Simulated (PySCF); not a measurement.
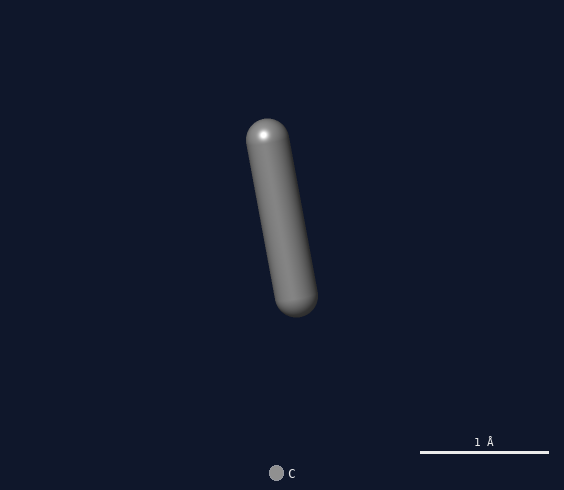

Rendered structure (stick style).

The computed structure is the end point of a PBE0-D3(BJ)/def2-SVP optimisation. No frequency run is at hand to confirm it as a minimum.

### Give the formula.

C2, 2 atoms: 2 carbon.

### What is the point group of this geometry?

D∞h.

### Count the bonded pairs by element.

1 C–C. Sticks follow a distance rule.

The PBE0-D3(BJ)/def2-SVP geometry optimisation behind this (2 atoms in its input) took 0.9 s of wall time on one thread (processor not recorded).
